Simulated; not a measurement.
## Density-of-states calculation, with input and output: SnBO2

- system: SnBO2 (P1, 20 atoms in the cell)
- method: DFT PBE, scalar-relativistic, plane waves, PAW, no spin polarisation

The structure was built on a prototype by a generator; it need not be a known phase. It belongs to a series of runs on one base structure; here: elements placed on the wurtzite lattice with unlike neighbours, relaxed in part. Figures and captions count atoms from 1; the log counts them from 0 in places.

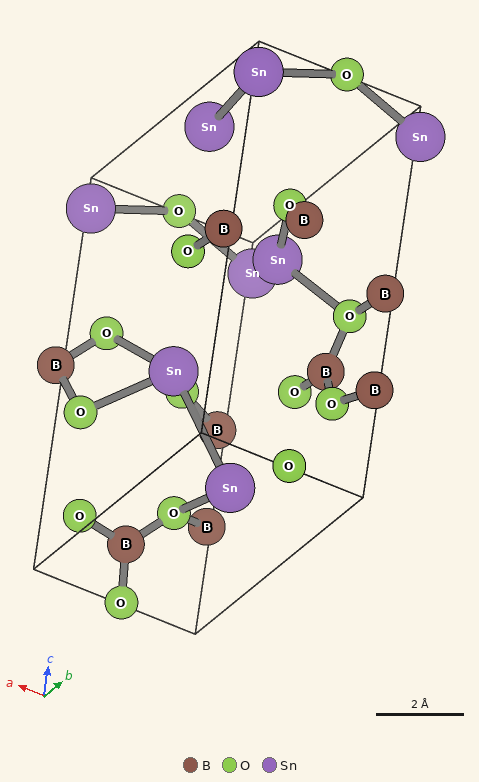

*The structure as given in the input (ball-and-stick view of the cell of the calculation, set on other vectors, seen at an oblique angle). An atom can appear more than once, as a periodic image.*

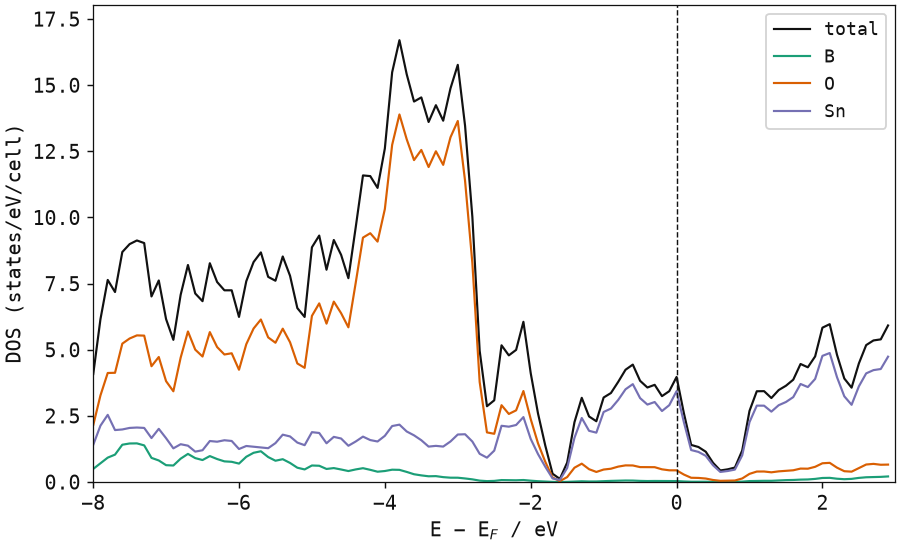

*Density of states (projected on Löwdin-orthogonalised atomic shells), with energies from the Fermi level.*

There are states at the Fermi level: a metal at this level of theory.

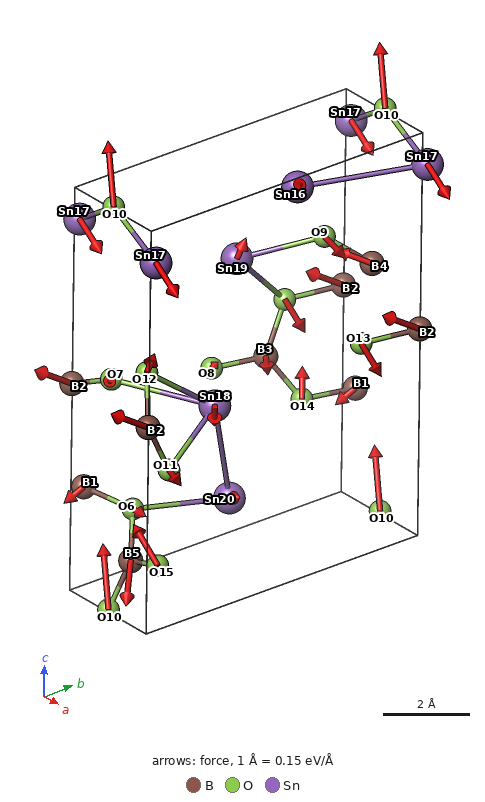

*Forces on the atoms as red arrows (ball-and-stick view of the cell of the calculation, set on other vectors, seen slightly off an axis; atoms are numbered from 1 in the order of the input).*

The largest act on O10 (0.24 eV/Å); B2, B5 (0.20 eV/Å); O15 (0.19 eV/Å); Sn17 (0.18 eV/Å), among others. The geometry is not a stationary point of this energy.

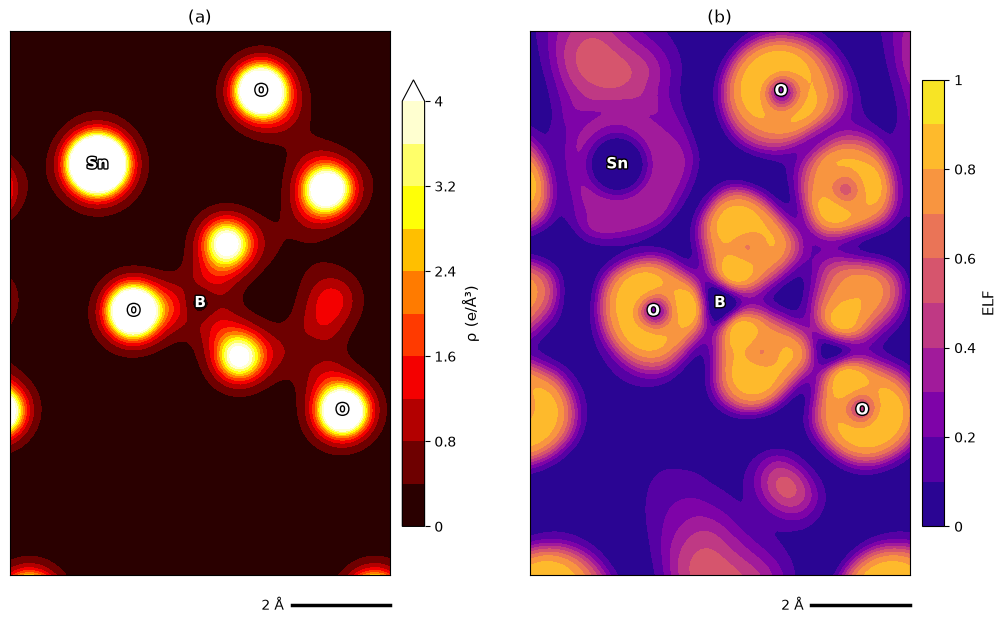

*(a) valence pseudo-density; (b) electron localisation function on the (101) plane of the conventional cell.*

Atoms in the plane: B, O and Sn. B–O (1.36 Å): ρ is about 2.1 e/Å³ halfway; the ELF peaks at about 0.90 between the atoms (a shared but strongly polarised pair). Away from the nuclei the density in this plane falls to 0.01 e/Å³ at its lowest. The fields are those of the smooth PAW valence density.

These pictures come from the run below.

The input
```yaml
crystal:
  lattice:
    - [0.081379, -0.053503, 4.561822]
    - [0.41153, 7.030915, -0.084318]
    - [-9.726795, -4.063444, -0.022113]
  atoms:
    - { symbol: B, position: [0.0530441789, 0.7133778832, 0.745578426] }
    - { symbol: B, position: [0.0356676935, 0.4922122982, 0.4804399034] }
    - { symbol: B, position: [0.0641015725, 0.8866867436, 0.5833005174] }
    - { symbol: B, position: [0.5383728345, 0.4123976168, 0.3628529211] }
    - { symbol: B, position: [0.5426509878, 0.8147379521, 0.8850812024] }
    - { symbol: O, position: [0.3427040228, 0.6611410659, 0.7936507536] }
    - { symbol: O, position: [0.3289205855, 0.4023244595, 0.4530874607] }
    - { symbol: O, position: [0.0571672883, 0.0660614773, 0.5649239167] }
    - { symbol: O, position: [0.4923806755, 0.4745687068, 0.2606264694] }
    - { symbol: O, position: [0.4678830029, 0.9890341017, 0.0007418926] }
    - { symbol: O, position: [0.9412933263, 0.5283557333, 0.6221334048] }
    - { symbol: O, position: [0.8142047199, 0.3379443031, 0.3817313115] }
    - { symbol: O, position: [0.0368752717, 0.6913732614, 0.4632333642] }
    - { symbol: O, position: [0.1059388535, 0.8945047509, 0.7148797331] }
    - { symbol: O, position: [0.8484262488, 0.7836757524, 0.867345559] }
    - { symbol: Sn, position: [0.8545628453, 0.4669837038, 0.0479825021] }
    - { symbol: Sn, position: [0.993722831, 0.0634518019, 0.0846557067] }
    - { symbol: Sn, position: [0.6488987573, 0.2119464514, 0.555889905] }
    - { symbol: Sn, position: [0.2901922808, 0.7522885541, 0.2730613591] }
    - { symbol: Sn, position: [0.3435326944, 0.3646888344, 0.8537243366] }
basis:
  ecutwfc: 420
kpoints:
  mp_grid: { grid: [7, 5, 4] }
hamiltonian:
  xc: pbe
scf:
  occupations: { method: gaussian, width: 0.1 }
  n_extra_bands: 10
output:
  forces: true
  stress: true
  eigenvalues: true
  populations: true
  dos:
    method: { smearing: { sigma: 0.1, scheme: gaussian } }
    projected: true
    de: 0.02
  write_density: true
  write_potential: true
  elf: true
  volumetric_format: npy
```

Run as:
```bash
dft run input.yaml --threads 4 --pin off --max-ram 9216MiB --backend cpu --events-out ev --progress --plain --runs-dir out
```

What the program printed
```
scf.n_extra_bands = 10 over 73 filled bands (N_el = 145.0): the run solves 83 bands
Engine: dft, x86_64-unknown-linux-gnu
Pseudopotentials: kind: paw
Pseudopotential: B, paw, valence charge 3, recommended cutoff 420 eV (normal), B.paw
Pseudopotential: O, paw, valence charge 6, recommended cutoff 420 eV (normal), O.paw
Pseudopotential: Sn, paw, valence charge 14, recommended cutoff 420 eV (normal), Sn.paw
Functional definition: PBE
  parameter kappa = 0.804
  parameter beta = 0.06672455060314922
  exchange = pbe_x(kappa = kappa, mu = beta*pi^2/3)
  correlation = pbe_c(beta = beta)
Crystal: 20 atoms, lattice volume = 304.262 Å³
Basis set: ecut = 420 eV, 5961 PW (Γ), exchange–correlation on 64×96×144 points (8 copies of the dense FFT grid, shifted against one another)
Bands: 83, of which v1, the nominal top of the filled ones, is band 73 counted from 1 (72 counted from 0)
Symmetry: 1 space group operations
Space group: P1 (ITA 1), of the structure as read, at distance tolerance 6.7e-5 Å
k-points: 71 of 140 (time reversal used)
Non-local potential: B, projectors of the file, l = 0: 2, l = 1: 2, l = 2: 1
Non-local potential: O, projectors of the file, l = 0: 2, l = 1: 2, l = 2: 1
Non-local potential: Sn, projectors of the file, l = 0: 2, l = 1: 2, l = 2: 2, l = 3: 2
PAW form: soft (Blöchl's): semilocal exchange-correlation on the pseudo side does not see the compensation charge
PAW one-centre angular grid: B, 110 points (default); XC on 64 Gauss nodes
PAW one-centre angular grid: O, 110 points (default); XC on 64 Gauss nodes
PAW one-centre angular grid: Sn, 590 points (default); XC on 64 Gauss nodes
Initial density: superposition of atomic densities (neutral atoms: chi_scale 0, normalization atom), corrected by the library's trained network
Initial wavefunctions: pseudopotential atomic-orbital guess
Functional: x = pbe(κ = 0.804, μ = 0.2195149727645171), c = pbe(β = 0.06672455060314922)
SCF iter   1: F=—  HF=-36584.091018 eV  |F-HF|=—  |Δ(HF+E_count)|=         —  Δρ=3.35e-3  dr2=8.74e-2  ethr=1.77e-3  ⟨swp⟩=7.9  Hψ=25648  notcnv=0
preconditioner: auto → LDOS  [metal: Δε(μ)=0.028 eV  Ē_g=15.976 eV  σ=0.100 eV  W_gap=0.15  n_scr=74 (ndim 8)  ℏωp=25.6 eV  f_vac=0.071  D(μ)=3.77/eV (n_scr^D=14)  β→1.0]
SCF iter   2: F=—  HF=-36584.091689 eV  |F-HF|=—  |Δ(HF+E_count)|=   6.71e-4  Δρ=1.88e-3  dr2=1.48e-2  ethr=6.03e-5  ⟨swp⟩=2.0  Hψ=12550  notcnv=0  defer=204
SCF iter   3: F=—  HF=-36584.089618 eV  |F-HF|=—  |Δ(HF+E_count)|=   2.07e-3  Δρ=1.14e-3  dr2=6.90e-3  ethr=1.02e-5  ⟨swp⟩=2.0  Hψ=10809  notcnv=0  defer=204
SCF iter   4: F=—  HF=-36584.088047 eV  |F-HF|=—  |Δ(HF+E_count)|=   1.57e-3  Δρ=4.12e-4  dr2=1.11e-3  ethr=4.76e-6  ⟨swp⟩=2.0  Hψ=10553  notcnv=0  defer=204
SCF iter   5: F=—  HF=-36584.087806 eV  |F-HF|=—  |Δ(HF+E_count)|=   2.41e-4  Δρ=1.34e-4  dr2=9.68e-5  ethr=7.64e-7  ⟨swp⟩=2.0  Hψ=10684  notcnv=0  defer=204
SCF iter   6: F=—  HF=-36584.087930 eV  |F-HF|=—  |Δ(HF+E_count)|=   1.24e-4  Δρ=3.23e-5  dr2=4.11e-6  ethr=6.68e-8  ⟨swp⟩=2.0  Hψ=10658  notcnv=0  defer=180
SCF iter   7: F=—  HF=-36584.087930 eV  |F-HF|=—  |Δ(HF+E_count)|=   5.61e-7  Δρ=1.72e-5  dr2=9.03e-7  ethr=2.84e-9  ⟨swp⟩=2.0  Hψ=10823  notcnv=0  defer=173
SCF iter   8: F=—  HF=-36584.087930 eV  |F-HF|=—  |Δ(HF+E_count)|=   2.59e-8  Δρ=5.85e-6  dr2=1.25e-7  ethr=6.23e-10  ⟨swp⟩=2.0  Hψ=10825  notcnv=0  defer=166
SCF iter   9: F=-36584.087930 eV  HF=-36584.087930 eV  |F-HF|=1.01e-8  |Δ(HF+E_count)|=   9.83e-9  Δρ=2.31e-6  dr2=2.35e-8  ethr=6.90e-11  ⟨swp⟩=17.3  Hψ=47808  notcnv=0
SCF 1 converged in 9 iterations: F = -36584.087930 eV  dr2 = 2.35e-8
  greatest PAW one-centre occupation: 0.993 electrons in one spin orbital (limit 2), on the Sn atom at site 17 (counted from 0), in its partial waves of l = 2
SCF converged after 9 iterations
Free energy (F): -36584.087930 eV
Harris-Foulkes:  -36584.087930 eV  (|F-HF|=1.01e-8)
Internal energy: -36584.067502 eV  (E = F + TS)
E sigma→0 (E₀):  -36584.077716 eV
Entropy (-TS):   -0.020429 eV (-1.021 meV/atom)
Fermi energy:    6.998637 eV
--- Per-component energies (eV) ---
  E_band       = -881.666355
  E_kinetic    = 2936.110582
  E_local      = -10170.327030  (includes V_loc(G=0)·N_el)
  E_nonlocal   = 376.007366
  E_hartree    = 4860.144134
  E_xc         = -2807.975583
  E_vxc        = -1606.333894  (∫ρ·V_xc dr)
  E_paw        = -22651.280650  (= ΣΔE_a)
  E_vpaw       = -2137.434505  (= ΣTr[D̂ρ^β])
  E_aug_tail   = 0.025125  (compensation charges beyond the density's cutoff)
  E_ewald      = -9126.771446
  E_smearing   = -0.020429  (= −TS)
  E_closure    = -0.000000  (closes the sum)
  Σ components = -36584.087930   (vs F -36584.087930, Δ=0.00e0)
--- Forces (eV/Å), atoms counted from 1 ---
  atom   1  B     -0.02935682     0.08991510    -0.00143625
  atom   2  B      0.12904474     0.13671047     0.05944496
  atom   3  B     -0.07414668     0.01059959    -0.00877401
  atom   4  B      0.07947045     0.09555607    -0.05302399
  atom   5  B     -0.09928293     0.10738309     0.13119970
  atom   6  O     -0.02780745    -0.02427353     0.04952183
  atom   7  O     -0.03138969     0.00428444    -0.05058490
  atom   8  O      0.01872302    -0.02648457     0.01450502
  atom   9  O     -0.09825325    -0.04198253     0.03077751
  atom  10  O      0.20381181    -0.08031472    -0.09137665
  atom  11  O     -0.07024852    -0.02243617     0.01511348
  atom  12  O      0.03746634    -0.06326597    -0.04523127
  atom  13  O     -0.13666028    -0.02733278     0.02764555
  atom  14  O      0.09715578    -0.05239614    -0.04723167
  atom  15  O      0.12122366    -0.00519341    -0.15002046
  atom  16  Sn    -0.00795072    -0.03985717    -0.04799647
  atom  17  Sn    -0.09528977     0.00621859     0.14984075
  atom  18  Sn    -0.09279320     0.00712652    -0.05336131
  atom  19  Sn     0.06629206    -0.05301532     0.01228791
  atom  20  Sn     0.00997085    -0.02133086     0.05869951
  max |Σ_I F_I| component: 8.93e-5 eV/Å
--- Stress (GPa, compression-positive) ---
        0.686614       0.336138      -0.157749
        0.336150       0.422360       0.050181
       -0.157738       0.050176      -0.181734
  P = ⅓ Tr σ = 0.3091 GPa (3.091 kbar)
--- Band table (eV; the first three rows and the last of 71) ---
  k-point 0: bands = ["-15.6450", "-15.1686", "-14.9107", "-14.8578", "-14.7516", "-14.7359", "-14.7221", "-14.6984", "-14.6803", "-14.6680", "-14.6533", "-14.6445", "-14.6163", "-14.5921", "-14.5831", "-14.5317", "-14.5176", "-14.4980", "-14.4610", "-14.4534", "-14.4331", "-14.4291", "-14.1065", "-14.0244", "-14.0189", "-13.9944", "-13.9421", "-13.9400", "-13.4011", "-13.2545", "-13.1647", "-13.1105", "-12.5520", "-12.4035", "-12.3489", "-4.2865", "-3.9074", "-2.4472", "-2.1971", "-2.0381", "-1.7084", "-1.5238", "-1.0680", "-0.9845", "-0.5010", "-0.2564", "-0.2024", "0.3453", "0.6230", "0.7730", "1.1549", "1.3513", "1.5788", "1.7920", "2.0722", "2.2831", "2.6582", "3.0076", "3.0740", "3.2556", "3.3606", "3.4185", "3.5170", "3.6545", "3.7997", "3.9202", "3.9363", "4.1026", "4.1685", "4.6414", "6.2094", "6.5623", "7.0457", "8.5939", "8.9986", "9.2296", "9.5292", "9.6233", "10.2935", "10.8348", "11.2108", "11.4261", "11.5660"]
  k-point 1: bands = ["-15.6421", "-15.1759", "-14.9101", "-14.8582", "-14.7510", "-14.7362", "-14.7207", "-14.6981", "-14.6812", "-14.6670", "-14.6532", "-14.6472", "-14.6162", "-14.5915", "-14.5838", "-14.5315", "-14.5233", "-14.4983", "-14.4598", "-14.4511", "-14.4322", "-14.4189", "-14.1081", "-14.0256", "-14.0187", "-13.9942", "-13.9435", "-13.9398", "-13.3989", "-13.2553", "-13.1646", "-13.1099", "-12.5598", "-12.4022", "-12.3448", "-4.2848", "-3.9090", "-2.4262", "-2.2036", "-2.0611", "-1.6889", "-1.5147", "-1.2548", "-0.8582", "-0.5041", "-0.2749", "-0.0836", "0.3801", "0.6181", "0.8171", "1.1223", "1.2908", "1.5744", "1.7862", "1.9935", "2.3127", "2.6399", "3.0020", "3.0631", "3.2413", "3.2898", "3.4703", "3.5255", "3.6605", "3.7740", "3.8909", "3.9679", "4.1058", "4.2355", "4.6528", "6.2170", "6.4637", "7.3333", "8.4385", "8.8924", "9.2734", "9.5337", "9.7932", "10.2210", "10.8501", "11.1679", "11.3768", "11.5344"]
  k-point 2: bands = ["-15.6391", "-15.1832", "-14.9095", "-14.8586", "-14.7503", "-14.7365", "-14.7195", "-14.6977", "-14.6820", "-14.6657", "-14.6529", "-14.6502", "-14.6161", "-14.5911", "-14.5844", "-14.5315", "-14.5274", "-14.4985", "-14.4594", "-14.4500", "-14.4321", "-14.4075", "-14.1098", "-14.0268", "-14.0186", "-13.9940", "-13.9449", "-13.9396", "-13.3968", "-13.2561", "-13.1645", "-13.1094", "-12.5673", "-12.4013", "-12.3408", "-4.2830", "-3.9106", "-2.4006", "-2.2119", "-2.0916", "-1.6392", "-1.4908", "-1.4114", "-0.7961", "-0.5097", "-0.2786", "0.0174", "0.4475", "0.6140", "0.8258", "1.1053", "1.2019", "1.6223", "1.7743", "1.8699", "2.3614", "2.6323", "2.9876", "3.0789", "3.1598", "3.2526", "3.5006", "3.5923", "3.6445", "3.7505", "3.8610", "3.9602", "4.1287", "4.3169", "4.6534", "6.2169", "6.4164", "7.6864", "8.1489", "8.8690", "9.2597", "9.5743", "9.9487", "10.1348", "10.9211", "11.1311", "11.3311", "11.4884"]
  k-point 70: bands = ["-15.3688", "-14.9422", "-14.8833", "-14.8207", "-14.8001", "-14.7404", "-14.7362", "-14.7305", "-14.6956", "-14.6752", "-14.6544", "-14.6390", "-14.6150", "-14.5847", "-14.5502", "-14.5308", "-14.4812", "-14.4607", "-14.4542", "-14.4394", "-14.4313", "-14.2958", "-14.1745", "-14.0486", "-14.0299", "-14.0074", "-13.9709", "-13.9412", "-13.9364", "-13.7127", "-13.1292", "-12.9575", "-12.5242", "-12.4324", "-12.3554", "-3.7003", "-2.9708", "-2.4386", "-2.1575", "-1.9766", "-1.8220", "-1.4667", "-1.2098", "-0.8553", "-0.5306", "-0.3609", "-0.1771", "0.1820", "0.3157", "0.5602", "0.8106", "1.3091", "1.4705", "1.6193", "2.0323", "2.3207", "2.3724", "2.6075", "2.8109", "3.0218", "3.1301", "3.2710", "3.4200", "3.5355", "3.6822", "3.8940", "3.9699", "4.1456", "4.8974", "5.0664", "5.7564", "6.1758", "6.6319", "8.3161", "8.6610", "9.0107", "9.6043", "10.1156", "10.3068", "10.5249", "10.8859", "11.4187", "11.5580"]
--- Löwdin populations: 20 sites ---
  site symbol       q [e]
     0      B      2.4083
     1      B      2.4122
     2      B      2.4434
     3      B      2.4244
     4      B      2.4412
     5      O      6.4316
     6      O      6.4200
     7      O      6.5986
     8      O      6.5732
     9      O      6.5745
    10      O      6.4587
    11      O      6.4488
    12      O      6.4333
    13      O      6.4332
    14      O      6.4322
    15     Sn     13.9849
    16     Sn     13.2559
    17     Sn     13.0705
    18     Sn     13.3955
    19     Sn     13.5991
  spilling = 0.005244 (of n_electrons = 145.000000)
```

File populations.tsv
```
# site	symbol	l	j	q
# orbitals = lowdin
# n_electrons = 145.000000
# spilling = 0.005244
0	B	0_2S	-	0.597941
0	B	1_2P	-	1.810352
1	B	0_2S	-	0.595978
1	B	1_2P	-	1.816271
2	B	0_2S	-	0.580163
2	B	1_2P	-	1.863274
3	B	0_2S	-	0.578301
3	B	1_2P	-	1.846057
4	B	0_2S	-	0.583275
4	B	1_2P	-	1.857946
5	O	0_2S	-	1.545875
5	O	1_2P	-	4.885701
6	O	0_2S	-	1.524008
6	O	1_2P	-	4.895949
7	O	0_2S	-	1.639555
7	O	1_2P	-	4.959047
8	O	0_2S	-	1.621558
8	O	1_2P	-	4.951683
9	O	0_2S	-	1.641530
9	O	1_2P	-	4.932983
10	O	0_2S	-	1.541455
10	O	1_2P	-	4.917201
11	O	0_2S	-	1.552002
11	O	1_2P	-	4.896803
12	O	0_2S	-	1.548407
12	O	1_2P	-	4.884910
13	O	0_2S	-	1.529814
13	O	1_2P	-	4.903386
14	O	0_2S	-	1.535158
14	O	1_2P	-	4.897071
15	Sn	0_5S	-	1.544123
15	Sn	1_5P	-	2.448364
15	Sn	2_4D	-	9.992450
16	Sn	0_5S	-	1.789753
16	Sn	1_5P	-	1.469377
16	Sn	2_4D	-	9.996786
17	Sn	0_5S	-	1.746890
17	Sn	1_5P	-	1.327485
17	Sn	2_4D	-	9.996090
18	Sn	0_5S	-	1.744177
18	Sn	1_5P	-	1.656032
18	Sn	2_4D	-	9.995308
19	Sn	0_5S	-	1.676904
19	Sn	1_5P	-	1.927447
19	Sn	2_4D	-	9.994783
```

Results in brief

- outcome: converged
- space group (tolerance 0.01 Å): P1 (1)
- electrons treated: 145
- free energy: −36584.0879 eV
- Fermi energy: 6.999 eV
- gap on the k-point mesh: none (metallic)
- pressure: 0.31 GPa
- largest force (length of the vector): 0.237 eV/Å
- hardware: 4 threads of Intel Xeon @ 2.50GHz (Skylake/Cascade Lake), 32 GiB of memory available, shared host
- wall time: 1.8 min (CPU time 6.9 min)
- peak memory: 1.6 GiB

The cell holds an odd number of electrons but the run has no spin polarisation, so a band is left half filled.
